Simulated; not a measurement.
# CuSn4: one candidate of a structure search

Aim: relax a trial structure of CuSn4 and see where it ends.

Method: DFT PBE, scalar-relativistic, plane waves, PAW.

### 1 Starting point

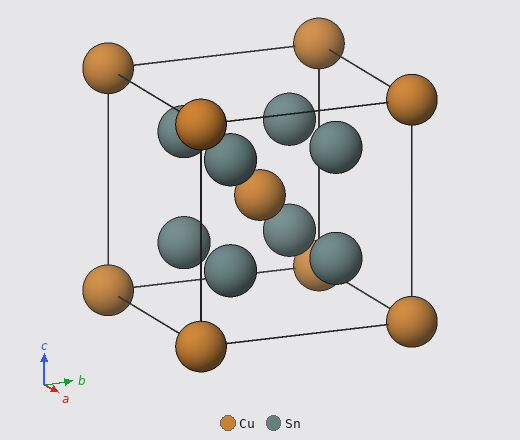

The starting structure, seen slightly off an axis (copper orange, tin teal). Atoms on the faces are drawn again on the opposite ones. The cell drawn here is the conventional one.

Coordinates:

```cif
data_structure
_symmetry_space_group_name_H-M 'P 1'
_symmetry_Int_Tables_number 1
_cell_length_a 5.7602
_cell_length_b 5.7602
_cell_length_c 5.7602
_cell_angle_alpha 109.471
_cell_angle_beta 109.471
_cell_angle_gamma 109.471
_cell_volume 147.13
loop_
_atom_site_label
_atom_site_type_symbol
_atom_site_fract_x
_atom_site_fract_y
_atom_site_fract_z
_atom_site_occupancy
Cu1 Cu 0.00000 0.00000 0.00000 1
Sn1 Sn 0.50000 0.50000 0.50000 1
Sn2 Sn 0.00000 0.00000 0.50000 1
Sn3 Sn 0.00000 0.50000 0.00000 1
Sn4 Sn 0.50000 0.00000 0.00000 1
```

The cell is invented: random cell by space group and Wyckoff sites (Im-3m, No. 229). Lengths come from tabulated atomic sizes and are only a guess.

### 2 The guess as it stands, on a coarse mesh

input.yaml

```yaml
crystal:
  lattice:
    - [-3.32566881, 3.32566881, 3.32566881]
    - [3.32566881, -3.32566881, 3.32566881]
    - [3.32566881, 3.32566881, -3.32566881]
  atoms:
    - { symbol: Cu, position: [0.0, 0.0, 0.0] }
    - { symbol: Sn, position: [0.5, 0.5, 0.5] }
    - { symbol: Sn, position: [0.0, 0.0, 0.5] }
    - { symbol: Sn, position: [0.0, 0.5, 0.0] }
    - { symbol: Sn, position: [0.5, 0.0, 0.0] }
basis:
  ecutwfc: 420
kpoints:
  mp_grid: { grid: [4, 4, 4] }
hamiltonian:
  xc: pbe
scf:
  occupations: { method: gaussian, width: 0.1 }
  lower_state_search: "off"
output:
  forces: true
  stress: true
  eigenvalues: true
```

Launch:

```sh
> dft run input.yaml --threads 1 --pin off --max-ram 2560MiB --backend cpu --events-out ev --progress --plain --runs-dir out
```

Output (excerpt; [...] marks lines left out):

```text
[...]
SCF converged after 6 iterations
Free energy (F): -30721.170295 eV
[...]
E sigma→0 (E₀):  -30721.158970 eV
Entropy (-TS):   -0.022651 eV (-4.530 meV/atom)
Fermi energy:    8.349915 eV
[...]
--- Forces (eV/Å), atoms counted from 1 ---
  atom   1  Cu    -0.00000000     0.00000000     0.00000000
  atom   2  Sn     0.00000000     0.00000000     0.00000000
  atom   3  Sn     0.00000000     0.00000000     0.00000000
  atom   4  Sn     0.00000000     0.00000000     0.00000000
  atom   5  Sn     0.00000000    -0.00000000    -0.00000000
[...]
--- Stress (GPa, compression-positive) ---
       -4.228449      -0.000000       0.000000
       -0.000000      -4.228449       0.000000
       -0.000000       0.000000      -4.228449
  P = ⅓ Tr σ = -4.2284 GPa (-42.284 kbar)
--- Band table (eV; the first three rows and the last of 8) ---
[...]
```

It took 6.1 s on 1 thread of Intel Xeon at 2.50GHz (Skylake/Cascade Lake), shared host; peak memory 0.43 GiB.

Read-out: pressure -4.2 GPa, largest force 0.00 eV/Å, gap on this mesh none (metal). A guess like this is first relaxed loosely on the coarse mesh.

### 3 A loose first relaxation

Edit input.yaml of step 2 so:

```diff
@@ -24 +24,6 @@
   eigenvalues: true
+relax:
+  adjacent_minimum: "off"
+  f_tol: 0.04
+  max_steps: 70
+  cell: { stress_tol: 0.4 }
```

Launch:

```sh
> dft run input.yaml --threads 1 --pin off --max-ram 2560MiB --backend cpu --events-out ev --progress --plain --runs-dir out
```

Output:

```text
Warning: RAYON_NUM_THREADS=1 ignored (pool sized by the plan → 1); use --threads N
Engine: dft, x86_64-unknown-linux-gnu
Pseudopotentials: kind: paw
Pseudopotential: Cu, paw, valence charge 19, recommended cutoff 420 eV (normal), Cu.paw
Pseudopotential: Sn, paw, valence charge 14, recommended cutoff 420 eV (normal), Sn.paw
Functional definition: PBE
  parameter kappa = 0.804
  parameter beta = 0.06672455060314922
  exchange = pbe_x(kappa = kappa, mu = beta*pi^2/3)
  correlation = pbe_c(beta = beta)
Crystal: 5 atoms, lattice volume = 147.129 Å³
Basis set: ecut = 420 eV, 2899 PW (Γ), exchange–correlation on 80×80×80 points (8 copies of the dense FFT grid, shifted against one another)
Bands: 45, of which v1, the nominal top of the filled ones, is band 38 counted from 1 (37 counted from 0)
Symmetry: 48 space group operations
Space group: Im-3m (ITA 229), of the structure as read, at distance tolerance 5.3e-5 Å
k-points: 8 of 64
Non-local potential: Cu, projectors of the file, l = 0: 3, l = 1: 2, l = 2: 3, l = 3: 1
Non-local potential: Sn, projectors of the file, l = 0: 2, l = 1: 2, l = 2: 2, l = 3: 2
PAW form: soft (Blöchl's): semilocal exchange-correlation on the pseudo side does not see the compensation charge
PAW one-centre angular grid: Cu, 590 points (default); XC on 64 Gauss nodes
PAW one-centre angular grid: Sn, 590 points (default); XC on 64 Gauss nodes
Initial density: superposition of atomic densities (neutral atoms: chi_scale 0, normalization atom), corrected by the library's trained network
Initial wavefunctions: pseudopotential atomic-orbital guess
Functional: x = pbe(κ = 0.804, μ = 0.2195149727645171), c = pbe(β = 0.06672455060314922)
SCF iter   1: F=—  HF=-30721.169455 eV  |F-HF|=—  |Δ(HF+E_count)|=         —  Δρ=6.55e-4  dr2=3.31e-4  ethr=1.77e-3  ⟨swp⟩=6.9  Hψ=1407  notcnv=0  defer=1
preconditioner: auto → LDOS  [metal: Δε(μ)=0.115 eV  Ē_g=16.939 eV  σ=0.100 eV  W_gap=0.47  n_scr=42 (ndim 8)  ℏωp=25.1 eV  f_vac=0.026  D(μ)=4.54/eV (n_scr^D=42)  β→1.0]
SCF iter   2: F=—  HF=-30721.170339 eV  |F-HF|=—  |Δ(HF+E_count)|=   8.85e-4  Δρ=4.04e-4  dr2=1.39e-4  ethr=4.41e-7  ⟨swp⟩=3.0  Hψ=793  notcnv=0  defer=1
SCF iter   3: F=—  HF=-30721.170331 eV  |F-HF|=—  |Δ(HF+E_count)|=   8.70e-6  Δρ=4.18e-4  dr2=1.59e-4  ethr=1.85e-7  ⟨swp⟩=2.0  Hψ=638  notcnv=0  defer=1
SCF iter   4: F=—  HF=-30721.170300 eV  |F-HF|=—  |Δ(HF+E_count)|=   3.13e-5  Δρ=8.94e-5  dr2=9.14e-6  ethr=1.85e-7  ⟨swp⟩=2.0  Hψ=402  notcnv=0  defer=1
SCF iter   5: F=—  HF=-30721.170295 eV  |F-HF|=—  |Δ(HF+E_count)|=   4.11e-6  Δρ=4.27e-5  dr2=1.59e-6  ethr=1.22e-8  ⟨swp⟩=2.0  Hψ=604  notcnv=0  defer=1
SCF iter   6: F=-30721.170295 eV  HF=-30721.170295 eV  |F-HF|=5.12e-9  |Δ(HF+E_count)|=   1.07e-7  Δρ=5.49e-6  dr2=4.30e-8  ethr=1.33e-10  ⟨swp⟩=7.9  Hψ=1673  notcnv=0
SCF 1 converged in 6 iterations: F = -30721.170295 eV  dr2 = 4.30e-8
relax step   1: F+E_penalty+E_count = -30721.17029529 eV  Δ(F+E_penalty+E_count) = +0.000e0 eV  max|allowed force component| = 2.260e-29 eV/Å  Δτ_max = 0.0000 Å  P = -4.228 GPa  Ω = 147.129 Å³  (6 SCF iters, dr2 threshold 1.00e-7 eV, accepted)
Crystal: 5 atoms, lattice volume = 130.063 Å³
Basis set: ecut = 420 eV, 2491 PW (Γ), exchange–correlation on 80×80×80 points (8 copies of the dense FFT grid, shifted against one another)
Initial density: handed on by an earlier stage of this run
Initial wavefunctions: those handed on with the density
iter 1 solved again at ethr=3.29e-4 eV; its pass at ethr=3.10e-3 eV (dr2=2.47e-1 eV) is discarded
SCF iter   1: F=—  HF=-30721.416179 eV  |F-HF|=—  |Δ(HF+E_count)|=         —  Δρ=1.55e-2  dr2=2.49e-1  ethr=3.29e-4  ⟨swp⟩=1.4  Hψ=1821  notcnv=0
preconditioner: auto → Kerker (q_TF=auto, 2.489 Å⁻¹)  [metal: Δε(μ)=0.026 eV  Ē_g=17.316 eV  σ=0.100 eV  W_gap=0.15  n_scr=42 (ndim 8)  ℏωp=26.7 eV  f_vac=0.008  D(μ)=4.48/eV (n_scr^D=42)]
SCF iter   2: F=—  HF=-30721.386117 eV  |F-HF|=—  |Δ(HF+E_count)|=   3.01e-2  Δρ=2.88e-3  dr2=1.48e-2  ethr=3.29e-4  ⟨swp⟩=2.0  Hψ=486  notcnv=0
SCF iter   3: F=—  HF=-30721.382097 eV  |F-HF|=—  |Δ(HF+E_count)|=   4.02e-3  Δρ=2.29e-3  dr2=8.55e-3  ethr=1.98e-5  ⟨swp⟩=2.0  Hψ=708  notcnv=0  defer=2
SCF iter   4: F=—  HF=-30721.381320 eV  |F-HF|=—  |Δ(HF+E_count)|=   7.77e-4  Δρ=5.35e-4  dr2=3.63e-4  ethr=1.14e-5  ⟨swp⟩=2.0  Hψ=401  notcnv=0  defer=3
SCF iter   5: F=—  HF=-30721.381571 eV  |F-HF|=—  |Δ(HF+E_count)|=   2.50e-4  Δρ=1.63e-4  dr2=5.02e-5  ethr=4.84e-7  ⟨swp⟩=2.0  Hψ=632  notcnv=0  defer=3
SCF iter   6: F=—  HF=-30721.381588 eV  |F-HF|=—  |Δ(HF+E_count)|=   1.75e-5  Δρ=5.74e-5  dr2=8.66e-6  ethr=6.70e-8  ⟨swp⟩=2.0  Hψ=408  notcnv=0  defer=3
SCF iter   7: F=—  HF=-30721.381593 eV  |F-HF|=—  |Δ(HF+E_count)|=   4.72e-6  Δρ=1.76e-5  dr2=7.73e-7  ethr=1.15e-8  ⟨swp⟩=2.2  Hψ=496  notcnv=0  defer=3
SCF iter   8: F=-30721.381593 eV  HF=-30721.381593 eV  |F-HF|=2.71e-8  |Δ(HF+E_count)|=   1.01e-7  Δρ=7.09e-6  dr2=7.29e-8  ethr=6.67e-10  ⟨swp⟩=9.5  Hψ=1553  notcnv=0
SCF 2 converged in 8 iterations: F = -30721.381593 eV  dr2 = 7.29e-8
relax step   2: F+E_penalty+E_count = -30721.38159311 eV  Δ(F+E_penalty+E_count) = -2.113e-1 eV  max|allowed force component| = 1.545e-29 eV/Å  Δτ_max = 0.0000 Å  P = +0.887 GPa  Ω = 130.063 Å³  energy of the carried Pulay correction = +3.457e-3 eV  (8 SCF iters, dr2 threshold 5.00e-7 eV, accepted)
Crystal: 5 atoms, lattice volume = 132.732 Å³
Basis set: ecut = 420 eV, 2587 PW (Γ), exchange–correlation on 80×80×80 points (8 copies of the dense FFT grid, shifted against one another)
iter 1 solved again at ethr=9.61e-6 eV; its pass at ethr=3.10e-3 eV (dr2=7.21e-3 eV) is discarded
SCF iter   1: F=—  HF=-30721.388292 eV  |F-HF|=—  |Δ(HF+E_count)|=         —  Δρ=2.46e-3  dr2=7.30e-3  ethr=9.61e-6  ⟨swp⟩=1.5  Hψ=1634  notcnv=0
preconditioner: auto → LDOS  [insulator: Δε(μ)=0.243 eV  Ē_g=17.305 eV  σ=0.100 eV  W_gap=0.56  n_scr=42 (ndim 8)  ℏωp=26.4 eV  f_vac=0.016  D(μ)=4.44/eV (n_scr^D=42)  ε∞_Penn≈3.3  β→1.0]
SCF iter   2: F=—  HF=-30721.388396 eV  |F-HF|=—  |Δ(HF+E_count)|=   1.04e-4  Δρ=2.75e-3  dr2=5.09e-3  ethr=9.61e-6  ⟨swp⟩=2.0  Hψ=651  notcnv=0
SCF iter   3: F=—  HF=-30721.387237 eV  |F-HF|=—  |Δ(HF+E_count)|=   1.16e-3  Δρ=4.26e-4  dr2=1.91e-4  ethr=6.79e-6  ⟨swp⟩=2.0  Hψ=638  notcnv=0
SCF iter   4: F=—  HF=-30721.387225 eV  |F-HF|=—  |Δ(HF+E_count)|=   1.17e-5  Δρ=1.60e-4  dr2=1.77e-5  ethr=2.55e-7  ⟨swp⟩=2.0  Hψ=452  notcnv=0
SCF iter   5: F=—  HF=-30721.387226 eV  |F-HF|=—  |Δ(HF+E_count)|=   9.40e-7  Δρ=2.29e-5  dr2=5.20e-7  ethr=2.36e-8  ⟨swp⟩=2.0  Hψ=419  notcnv=0
SCF iter   6: F=-30721.387226 eV  HF=-30721.387226 eV  |F-HF|=5.65e-9  |Δ(HF+E_count)|=   2.34e-8  Δρ=8.21e-6  dr2=9.19e-8  ethr=6.67e-10  ⟨swp⟩=6.8  Hψ=1390  notcnv=0
SCF 3 converged in 6 iterations: F = -30721.387226 eV  dr2 = 9.19e-8
relax step   3: F+E_penalty+E_count = -30721.38722608 eV  Δ(F+E_penalty+E_count) = -5.633e-3 eV  max|allowed force component| = 2.052e-29 eV/Å  Δτ_max = 0.0000 Å  P = -0.127 GPa  Ω = 132.732 Å³  energy of the carried Pulay correction = +2.889e-3 eV  (6 SCF iters, dr2 threshold 5.00e-7 eV, accepted)
Initial wavefunctions: pseudopotential atomic-orbital guess (no wavefunctions were taken with the density)
iter 1 solved again at ethr=1.12e-7 eV; its pass at ethr=3.10e-3 eV (dr2=8.39e-5 eV) is discarded
SCF iter   1: F=—  HF=-30721.383968 eV  |F-HF|=—  |Δ(HF+E_count)|=         —  Δρ=1.27e-4  dr2=3.56e-6  ethr=1.12e-7  ⟨swp⟩=3.6  Hψ=2426  notcnv=0
preconditioner: auto → LDOS  [insulator: Δε(μ)=0.251 eV  Ē_g=17.294 eV  σ=0.100 eV  W_gap=0.56  n_scr=42 (ndim 8)  ℏωp=26.4 eV  f_vac=0.016  D(μ)=4.45/eV (n_scr^D=42)  ε∞_Penn≈3.3  β→1.0]
SCF iter   2: F=—  HF=-30721.383997 eV  |F-HF|=—  |Δ(HF+E_count)|=   2.90e-5  Δρ=3.55e-4  dr2=1.13e-4  ethr=4.74e-9  ⟨swp⟩=3.0  Hψ=692  notcnv=0
SCF iter   3: F=—  HF=-30721.383977 eV  |F-HF|=—  |Δ(HF+E_count)|=   2.02e-5  Δρ=5.53e-5  dr2=3.87e-6  ethr=4.74e-9  ⟨swp⟩=3.0  Hψ=688  notcnv=0
SCF iter   4: F=—  HF=-30721.383977 eV  |F-HF|=—  |Δ(HF+E_count)|=   8.39e-8  Δρ=9.22e-5  dr2=7.71e-6  ethr=4.74e-9  ⟨swp⟩=2.0  Hψ=657  notcnv=0
SCF iter   5: F=—  HF=-30721.383975 eV  |F-HF|=—  |Δ(HF+E_count)|=   1.43e-6  Δρ=7.14e-6  dr2=5.65e-8  ethr=4.74e-9  ⟨swp⟩=2.0  Hψ=643  notcnv=0
SCF iter   6: F=-30721.383975 eV  HF=-30721.383975 eV  |F-HF|=1.38e-9  |Δ(HF+E_count)|=   2.97e-9  Δρ=1.35e-6  dr2=1.11e-9  ethr=4.27e-12  ⟨swp⟩=4.4  Hψ=1650  notcnv=0
SCF 4 converged in 6 iterations: F = -30721.383975 eV  dr2 = 1.11e-9
relax step   4: F+E_penalty+E_count = -30721.38397519 eV  Δ(F+E_penalty+E_count) = +3.251e-3 eV  max|allowed force component| = 1.396e-29 eV/Å  Δτ_max = 0.0000 Å  P = -0.124 GPa  Ω = 132.732 Å³  stress off target by 1.24e-1 GPa  SCF on the basis re-selected at this cell (its energy is not comparable with the rows above)  (6 SCF iters)
basis re-selected at this cell: Δ(F+E_penalty+E_count) = +3.251e-3 eV, ΔP = +0.003 GPa vs the last step (what re-selecting the basis moved, of the pressure what is left beyond the Pulay correction that the steps carried, after the strain that the cell walked since its last selection, with what the two solves' SCF thresholds leave and, on support functions, any second-order correction that the steps lacked; it is no measure of the basis error at this ecutwfc). This SCF's stress stands 1.24e-1 GPa from its target on what of the cell is left free (relax.cell.stress_tol is 4.00e-1 GPa) and its largest allowed force component is 1.40e-29 eV/Å (relax.f_tol is 4.00e-2 eV/Å): within both
SCF converged after 6 iterations
Free energy (F): -30721.383975 eV
Harris-Foulkes:  -30721.383975 eV  (|F-HF|=1.38e-9)
Internal energy: -30721.361715 eV  (E = F + TS)
E sigma→0 (E₀):  -30721.372845 eV
Entropy (-TS):   -0.022260 eV (-4.452 meV/atom)
Fermi energy:    9.692197 eV
--- Per-component energies (eV) ---
  E_band       = -867.193521
  E_kinetic    = 1043.952181
  E_local      = -9778.323207  (includes V_loc(G=0)·N_el)
  E_nonlocal   = 264.149589
  E_hartree    = 4989.027292
  E_xc         = -1618.225863
  E_vxc        = -497.476337  (∫ρ·V_xc dr)
  E_paw        = -18210.394711  (= ΣΔE_a)
  E_vpaw       = -1877.549841  (= ΣTr[D̂ρ^β])
  E_aug_tail   = 0.000249  (compensation charges beyond the density's cutoff)
  E_ewald      = -7411.547246
  E_smearing   = -0.022260  (= −TS)
  E_closure    = 0.000000  (closes the sum)
  Σ components = -30721.383975   (vs F -30721.383975, Δ=0.00e0)
--- Forces (eV/Å), atoms counted from 1 ---
  atom   1  Cu    -0.00000000    -0.00000000     0.00000000
  atom   2  Sn     0.00000000    -0.00000000     0.00000000
  atom   3  Sn     0.00000000     0.00000000    -0.00000000
  atom   4  Sn     0.00000000     0.00000000     0.00000000
  atom   5  Sn     0.00000000    -0.00000000     0.00000000
  max |Σ_I F_I| component: 6.93e-29 eV/Å
--- Stress (GPa, compression-positive) ---
       -0.123915       0.000000      -0.000000
        0.000000      -0.123915      -0.000000
       -0.000000      -0.000000      -0.123915
  P = ⅓ Tr σ = -0.1239 GPa (-1.239 kbar)
--- Band table (eV; the first three rows and the last of 8) ---
  k-point 0: bands = ["-103.0359", "-60.4193", "-60.4193", "-60.4193", "-11.6287", "-11.6287", "-11.5517", "-11.5316", "-11.5316", "-11.5155", "-11.5155", "-11.5155", "-11.4424", "-11.4424", "-11.4424", "-11.4379", "-11.4379", "-11.4379", "-11.3792", "-11.3792", "-11.3792", "-11.2857", "-11.2857", "-11.2857", "-0.6254", "4.3634", "4.3634", "4.3634", "6.7370", "6.7370", "6.8925", "6.8925", "6.8925", "7.4477", "7.4477", "7.4477", "7.9321", "7.9321", "7.9321", "9.9322", "12.8607", "12.8607", "14.0365", "14.0365", "14.0365"]
  k-point 1: bands = ["-103.0359", "-60.4193", "-60.4193", "-60.4193", "-11.6109", "-11.5816", "-11.5321", "-11.5308", "-11.5171", "-11.5089", "-11.4908", "-11.4905", "-11.4562", "-11.4514", "-11.4431", "-11.4427", "-11.4313", "-11.4311", "-11.3993", "-11.3881", "-11.3878", "-11.3387", "-11.3110", "-11.3105", "-0.1821", "3.1067", "3.9584", "3.9874", "6.0533", "6.4843", "6.6204", "6.6629", "6.9367", "7.2819", "7.6304", "8.2683", "8.8305", "9.1339", "9.4310", "11.5770", "12.1329", "12.3940", "13.8838", "14.4011", "14.5015"]
  k-point 2: bands = ["-103.0359", "-60.4194", "-60.4194", "-60.4193", "-11.5697", "-11.5697", "-11.4952", "-11.4883", "-11.4872", "-11.4848", "-11.4610", "-11.4608", "-11.4558", "-11.4553", "-11.4537", "-11.4506", "-11.4456", "-11.4449", "-11.4117", "-11.4113", "-11.4085", "-11.4072", "-11.3465", "-11.3453", "0.9439", "1.3397", "3.6557", "3.6994", "5.7607", "6.3724", "6.5801", "6.6347", "6.8561", "7.2489", "7.6222", "9.3114", "9.9825", "10.2342", "10.4234", "12.0542", "12.0612", "12.3884", "13.0423", "14.9397", "15.0399"]
  k-point 7: bands = ["-103.0359", "-60.4194", "-60.4194", "-60.4194", "-11.6160", "-11.6160", "-11.6160", "-11.5246", "-11.5246", "-11.5246", "-11.4501", "-11.4501", "-11.4501", "-11.4446", "-11.4446", "-11.4446", "-11.4156", "-11.4156", "-11.4156", "-11.3752", "-11.3752", "-11.3721", "-11.2812", "-11.2812", "2.0668", "2.0668", "2.0668", "3.7886", "5.4324", "5.4324", "6.2624", "6.2624", "6.2624", "7.2788", "7.2788", "7.8206", "10.3035", "10.3035", "10.3035", "14.1842", "14.1842", "14.1842", "15.7864", "16.5989", "16.5989"]
--- Relaxed structure (3 steps of the walk, 3 accepted, 1 SCFs on fresh bases) ---
  F+E_penalty+E_count = -30721.38397519 eV   max|allowed force component| = 1.396e-29 eV/Å   (the final SCF, on the basis selected at the relaxed cell)
  cell:  # Å, volume = 132.7323 Å³
    - [-3.213455029175253, 3.213455029175253, 3.213455029175253]
    - [3.213455029175253, -3.213455029175253, 3.213455029175253]
    - [3.213455029175253, 3.213455029175253, -3.213455029175253]
  atoms:
    - { symbol: Cu, position: [5.9117536869042835e-36, -8.529816033969138e-35, -8.035159092820112e-35] }
    - { symbol: Sn, position: [0.5, 0.5, 0.5] }
    - { symbol: Sn, position: [0.0, 0.0, 0.5] }
    - { symbol: Sn, position: [0.0, 0.5, 0.0] }
    - { symbol: Sn, position: [0.5, 0.0, 0.0] }
```

Run time: 28 s. Hardware: 1 thread of Intel Xeon at 2.50GHz (Skylake/Cascade Lake), shared host; peak memory 0.45 GiB.

Relaxation path:

```csv
step,E - E(step 1) (eV/cell),largest force component (eV/Å),pressure (GPa),volume (Å³)
1,0.0000,0.0000,-4.23,147.13
2,-0.2113,0.0000,0.89,130.06
3,-0.2169,0.0000,-0.13,132.73
4,-0.2137,0.0000,-0.12,132.73
```

Step 1 is the start. Step 4 repeats the geometry before it on a plane-wave basis chosen anew for that cell, so its energy need not be comparable with the rows above.

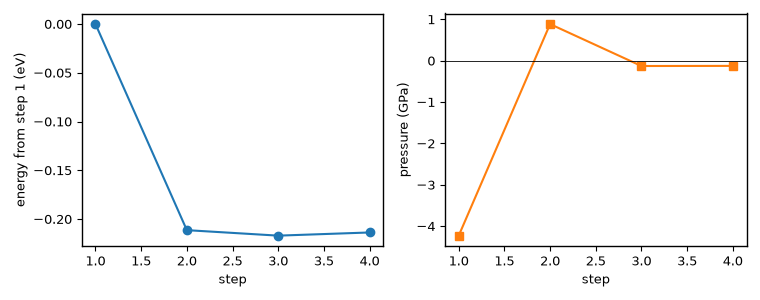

Energy and pressure along the relaxation.

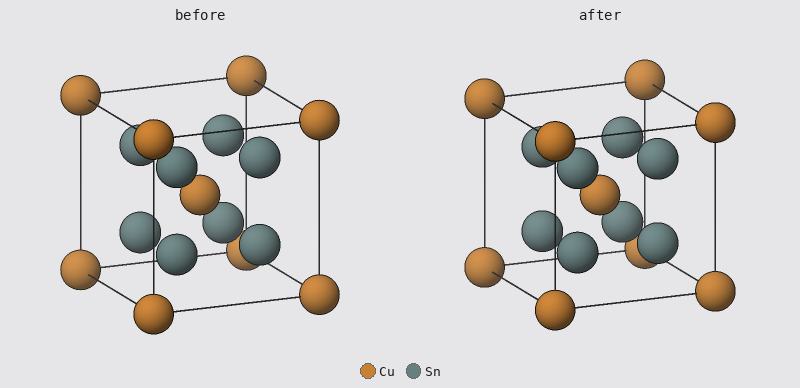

The structure before (left) and after (right) the relaxation, drawn at the same scale.

Lengths and angles in the start's conventional setting:

|  | before | after | change |
| --- | --- | --- | --- |
| a (Å) | 6.651 | 6.427 | -3.4 % |
| b (Å) | 6.651 | 6.427 | -3.4 % |
| c (Å) | 6.651 | 6.427 | -3.4 % |
| volume (Å³/atom) | 29.43 | 26.55 | -9.8 % |
| shortest distance (Å) | 2.880 | 2.783 | -3.4 % |
| space group (0.01 Å) | Im-3m | Im-3m | same |

Forces and stress were held to the start's 48 operations: a distortion of lower symmetry was not tested.

(Part 1 of 2 ends here.)
